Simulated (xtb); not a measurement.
**C3H5FS: energy and gradient calculation**

- system: C3H5FS
- method: GFN2-xTB (xtb 6.7.1)

The geometry comes from this level: GFN2-xTB.

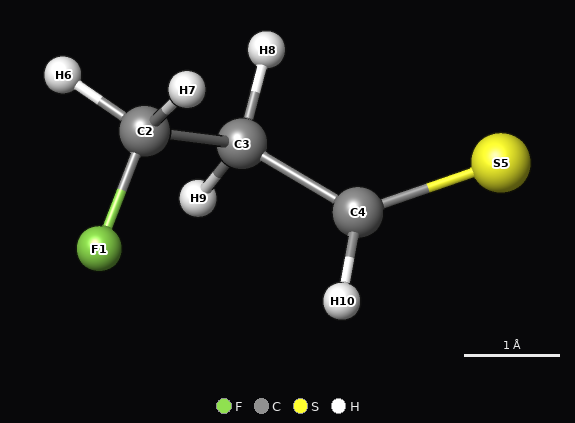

*The structure as given in the input (ball-and-stick view, seen at a tilt; atoms are numbered from 1 in the order of the input).*

Bond lengths as drawn: C–C 1.49 to 1.53 Å, C–F 1.37 Å, C–H 1.09 to 1.10 Å and C–S 1.61 Å.

Results in brief

```csv
quantity,value
outcome,converged
electrons treated,30
total energy,−16.912913 hartree
dispersion energy,−0.005275 hartree
basis functions,31
largest force,0.004 eV/Å
HOMO,−10.07 eV
LUMO,−8.63 eV
dipole moment,2.47 D
hardware,"1 thread of Arm Neoverse V1, 24 GiB of memory available, shared host"
peak memory,0.073 GiB
```

Input file (geom.xyz)
```
10

F     -1.03588    -1.61550     0.40418
C      0.17391    -1.00215     0.60529
C      0.05532     0.50121     0.35288
C     -0.24403     0.79802    -1.07341
S      0.55571     1.88038    -1.96118
H      0.46267    -1.20242     1.64174
H      0.88622    -1.46975    -0.08185
H      0.97676     0.99670     0.66086
H     -0.77054     0.88215     0.96415
H     -1.06014     0.23136    -1.51267
```

Launch command:
```bash
xtb --json --grad --gfn2 -- geom.xyz | tee xtb.out
```

Log
```
* xtb version 6.7.1
   ID    Z sym.   atoms
    1    9 F      1
    2    6 C      2-4
    3   16 S      5
    4    1 H      6-10

           -------------------------------------------------
          |                Calculation Setup                |
           -------------------------------------------------

          program call               : xtb --json --grad --gfn2 -- geom.xyz
          coordinate file            : geom.xyz
          omp threads                :                     1

           -------------------------------------------------
          |                 G F N 2 - x T B                 |
           -------------------------------------------------

      * Hamiltonian:
        H0-scaling (s, p, d)           1.850000    2.230000    2.230000
        zeta-weighting                 0.500000
      * Dispersion:
        s8                             2.700000
        a1                             0.520000
        a2                             5.000000
        s9                             5.000000
      * Repulsion:
        kExp                           1.500000    1.000000
        rExp                           1.000000
      * Coulomb:
        alpha                          2.000000
        third order                    shell-resolved
        anisotropic                    true
        a3                             3.000000
        a5                             4.000000
        cn-shift                       1.200000
        cn-exp                         4.000000
        max-rad                        5.000000

          ...................................................
          :                      SETUP                      :
          :.................................................:
          :  # basis functions                  31          :
          :  # atomic orbitals                  30          :
          :  # shells                           16          :
          :  # electrons                        30          :
          :  max. iterations                   250          :
          :  Hamiltonian                  GFN2-xTB          :
          :  restarted?                      false          :
          :  GBSA solvation                  false          :
          :  PC potential                    false          :
          :  electronic temp.          300.0000000     K    :
          :  accuracy                    1.0000000          :
          :  -> integral cutoff          0.2500000E+02      :
          :  -> integral neglect         0.1000000E-07      :
          :  -> SCF convergence          0.1000000E-05 Eh   :
          :  -> wf. convergence          0.1000000E-03 e    :
          :  Broyden damping             0.4000000          :
          :  net charge                          0          :
          :  unpaired electrons                  0          :
          ...................................................

 iter      E             dE          RMSdq      gap      omega  full diag
   1    -17.0021933 -0.170022E+02  0.505E+00    2.50       0.0  T
   2    -17.0280870 -0.258937E-01  0.369E+00    1.35       1.0  T
   3    -17.0550843 -0.269973E-01  0.209E+00    1.84       1.0  T
   4    -17.0645905 -0.950623E-02  0.476E-01    1.44       1.0  T
   5    -17.0644677  0.122836E-03  0.334E-01    1.46       1.0  T
   6    -17.0647442 -0.276463E-03  0.402E-02    1.43       1.0  T
   7    -17.0647445 -0.309814E-06  0.235E-02    1.43       1.3  T
   8    -17.0647456 -0.112612E-05  0.800E-03    1.44       4.0  T
   9    -17.0647457 -0.480287E-07  0.181E-03    1.43      17.5  T
  10    -17.0647457 -0.179802E-08  0.898E-04    1.43      35.2  T
  11    -17.0647457 -0.107722E-08  0.150E-04    1.43     211.2  T

   *** convergence criteria satisfied after 11 iterations ***

         #    Occupation            Energy/Eh            Energy/eV
      -------------------------------------------------------------
         1        2.0000           -0.8237814             -22.4162
       ...           ...                  ...                  ...
         9        2.0000           -0.5247364             -14.2788
        10        2.0000           -0.5081186             -13.8266
        11        2.0000           -0.4901218             -13.3369
        12        2.0000           -0.4711894             -12.8217
        13        2.0000           -0.4658118             -12.6754
        14        2.0000           -0.4428940             -12.0518
        15        2.0000           -0.3698967             -10.0654 (HOMO)
        16                         -0.3171646              -8.6305 (LUMO)
        17                         -0.1474937              -4.0135
        18                         -0.0051546              -0.1403
        19                         -0.0038346              -0.1043
        20                         -0.0012262              -0.0334
       ...                                ...                  ...
        30                          0.6772083              18.4278
      -------------------------------------------------------------
                  HL-Gap            0.0527321 Eh            1.4349 eV
             Fermi-level           -0.3435306 Eh           -9.3479 eV

 SCC (total)                   0 d,  0 h,  0 min,  0.005 sec
 SCC setup                      ...        0 min,  0.000 sec (  1.438%)
 Dispersion                     ...        0 min,  0.000 sec (  1.001%)
 classical contributions        ...        0 min,  0.000 sec (  0.171%)
 integral evaluation            ...        0 min,  0.001 sec ( 13.708%)
 iterations                     ...        0 min,  0.003 sec ( 54.743%)
 molecular gradient             ...        0 min,  0.001 sec ( 26.430%)
 printout                       ...        0 min,  0.000 sec (  2.244%)

         :::::::::::::::::::::::::::::::::::::::::::::::::::::
         ::                     SUMMARY                     ::
         :::::::::::::::::::::::::::::::::::::::::::::::::::::
         :: total energy             -16.912913115703 Eh    ::
         :: gradient norm              0.000138008772 Eh/a0 ::
         :: HOMO-LUMO gap              1.434912832578 eV    ::
         ::.................................................::
         :: SCC energy               -17.064743308596 Eh    ::
         :: -> isotropic ES            0.018085860064 Eh    ::
         :: -> anisotropic ES         -0.000418562160 Eh    ::
         :: -> anisotropic XC          0.004175494808 Eh    ::
         :: -> dispersion             -0.005275304278 Eh    ::
         :: repulsion energy           0.151830192893 Eh    ::
         :: add. restraining           0.000000000000 Eh    ::
         :: total charge               0.000000000000 e     ::
         :::::::::::::::::::::::::::::::::::::::::::::::::::::

           -------------------------------------------------
          |                Property Printout                |
           -------------------------------------------------

    * Orbital Energies and Occupations

         #    Occupation            Energy/Eh            Energy/eV
      -------------------------------------------------------------
         1        2.0000           -0.8237814             -22.4162
       ...           ...                  ...                  ...
         3        2.0000           -0.6695045             -18.2181
         4        2.0000           -0.6307191             -17.1627
         5        2.0000           -0.5959476             -16.2166
         6        2.0000           -0.5686428             -15.4736
         7        2.0000           -0.5619517             -15.2915
         8        2.0000           -0.5513917             -15.0041
         9        2.0000           -0.5247364             -14.2788
        10        2.0000           -0.5081186             -13.8266
        11        2.0000           -0.4901218             -13.3369
        12        2.0000           -0.4711894             -12.8217
        13        2.0000           -0.4658118             -12.6754
        14        2.0000           -0.4428940             -12.0518
        15        2.0000           -0.3698967             -10.0654 (HOMO)
        16                         -0.3171646              -8.6305 (LUMO)
        17                         -0.1474937              -4.0135
        18                         -0.0051546              -0.1403
        19                         -0.0038346              -0.1043
        20                         -0.0012262              -0.0334
        21                          0.0308025               0.8382
        22                          0.0425814               1.1587
        23                          0.0801840               2.1819
        24                          0.1215217               3.3068
        25                          0.1245853               3.3901
        26                          0.1355261               3.6879
       ...                                ...                  ...
        30                          0.6772083              18.4278
      -------------------------------------------------------------
                  HL-Gap            0.0527321 Eh            1.4349 eV
             Fermi-level           -0.3435306 Eh           -9.3479 eV

     #   Z          covCN         q      C6AA      α(0)
     1   9          0.784    -0.249    11.756     4.050
     2   6          3.610     0.110    19.262     6.338
     3   6          3.844    -0.071    21.816     6.644
     4   6          2.883     0.060    26.647     8.463
     5  16          1.019    -0.197   147.460    20.538
     6   1          0.924     0.062     2.178     2.308
     7   1          0.924     0.060     2.204     2.322
     8   1          0.924     0.072     2.068     2.249
     9   1          0.924     0.087     1.908     2.160
    10   1          0.925     0.066     2.126     2.280

 Mol. C6AA /au·bohr⁶  :       1356.816354
 Mol. C8AA /au·bohr⁸  :      39941.160805
 Mol. α(0) /au        :         57.351373

Wiberg/Mayer (AO) data.
largest (>0.10) Wiberg bond orders for each atom

 ---------------------------------------------------------------------------
     #   Z sym  total        # sym  WBO       # sym  WBO       # sym  WBO
 ---------------------------------------------------------------------------
     1   9      1.005 --     2      0.942
     2   6      3.903 --     3      0.982     7      0.971     6      0.969
                             1      0.942
     3   6      3.994 --     4      1.057     2      0.982     8      0.969
                             9      0.934
     4   6      3.960 --     5      1.907     3      1.057    10      0.965
     5  16      2.027 --     4      1.907
     6   1      0.996 --     2      0.969
     7   1      0.996 --     2      0.971
     8   1      0.995 --     3      0.969
     9   1      0.992 --     3      0.934
    10   1      0.996 --     4      0.965
 ---------------------------------------------------------------------------

Topologies differ in total number of bonds
Writing topology from bond orders to xtbtopo.mol

molecular dipole:
                 x           y           z       tot (Debye)
 q only:        0.308      -0.119       0.736
   full:        0.254      -0.269       0.897       2.466
molecular quadrupole (traceless):
                xx          xy          yy          xz          yz          zz
 q only:        1.762      -4.141      -2.458       2.546       3.969       0.697
  q+dip:        2.085      -5.955      -3.656       3.412       5.725       1.572
   full:        2.268      -6.300      -3.059       2.936       5.618       0.791

           -------------------------------------------------
          | TOTAL ENERGY              -16.912913115703 Eh   |
          | GRADIENT NORM               0.000138008772 Eh/α |
          | HOMO-LUMO GAP               1.434912832578 eV   |
           -------------------------------------------------

------------------------------------------------------------------------
------------------------------------------------------------------------
 total:
 *  cpu-time:     0 d,  0 h,  0 min,  0.013 sec
 * ratio c/w:     1.000 speedup
 SCF:
 *  cpu-time:     0 d,  0 h,  0 min,  0.005 sec
 * ratio c/w:     1.000 speedup
```

Standard error
```
normal termination of xtb
```

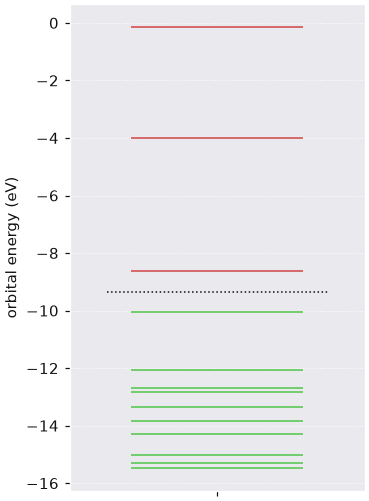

*Orbital energies near the frontier; the dotted line parts filled from empty levels, and levels within 0.02 eV of each other stand side by side.*

Highest filled −10.07 eV, lowest empty −8.63 eV, 1.44 eV apart.

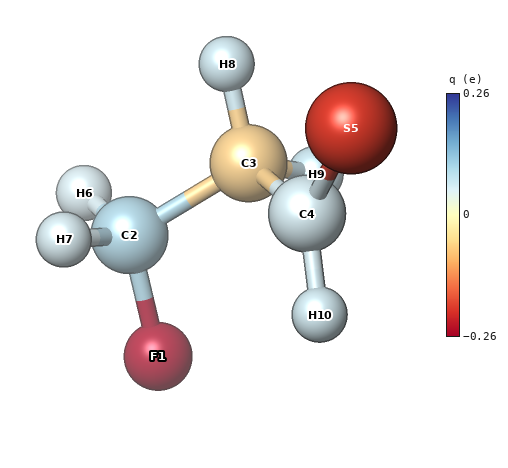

*Mulliken charges, as the colour of each atom (ball-and-stick view, seen at a tilt; atoms are numbered from 1 in the order of the input).*

By element: F −0.25, C −0.07 to +0.11, S −0.20 and H +0.06 to +0.09 e.
